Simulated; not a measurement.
# The crystal structure of BaTiO₃

BaTiO₃ (space group Cmcm, No. 63), with a = 5.639 Å, b = 5.652 Å and c = 7.926 Å. The picture shows the structure after relaxing cell and atoms with PBEsol.

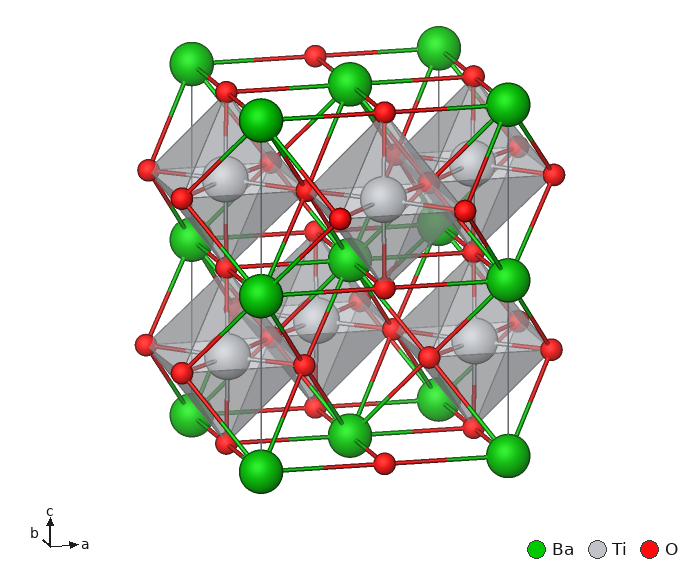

The Ti atoms sit inside the shaded polyhedra. The frame is the conventional cell. Atoms beyond the cell are drawn where they complete the neighbours of those inside.

Around each Ba lie twelve O, at the corners of a cuboctahedron, 2.80–2.83 Å away. Around each Ti lie six O, at the corners of a distorted octahedron, four at 1.89–1.98 Å and two at 2.11 Å. The BaO₁₂ cuboctahedra share faces and corners with one another. The TiO₆ octahedra share corners with one another. Each O is bound to four Ba and two Ti. The bonds link all atoms into one three-dimensional net.

The conventional cell holds 4 formula units in 252.6 Å³, which makes a density of 6.13 g/cm³. The structure was constructed for the calculation and doesn't come from an experiment.

Cost of the run (cell relaxation, PBEsol, BaTiO3, 10 atoms, k-mesh 6×6×4, cutoff 420 eV): 12 s of wall time on 4 threads of Arm Neoverse V1, shared host.
